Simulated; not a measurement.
# Stretching a chain: linear Al chain

Runs of a linear Al chain, by LDA; each point is a run of its own.

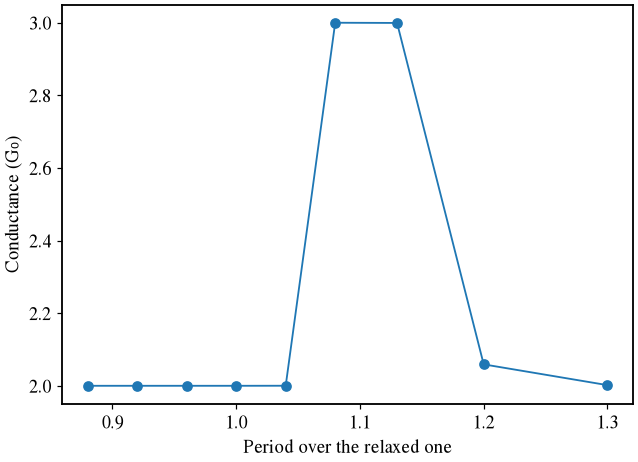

At the relaxed period the conductance is 2.00 G₀; squeezed to 0.88 of it the chain has 2.00 and drawn out to 1.30 it has 2.00. The sizes of the chain's magnetic moments add up to 0.0 μB a cell at 0.88 and 0.6 at 1.3. They change most between 1.13 and 1.2, from 0.0 to 0.7 μB, where the conductance goes from 3.00 to 2.06 G₀; runs started from other moments may change elsewhere. The atoms stay evenly spaced along the axis here, where a real chain might bend, pair up or break. The values count the open channels of a perfect chain, without contacts. Thermal smearing or an odd number of channels over both spins keeps some of them from being whole numbers.

Unless a measurement is named, the values are calculated.

Measured cost of this study's runs, whether or not they are used above (SCF and transmission, LDA, spin-polarised, Al, 1 atom, cutoff 420 eV), all on 4 threads of Arm Neoverse V2, shared host:

| k-mesh | wall time |
| --- | --- |
| 1×1×39 | 12 s |
| 1×1×37 | 11 s |
| 1×1×35 | 11 s |
| 1×1×34 | 11 s |
| 1×1×33 | 14 s |
| 1×1×31 | 12 s |
| 1×1×30 | 12 s |
| 1×1×28 | 9.7 s |
| 1×1×26 | 10 s |
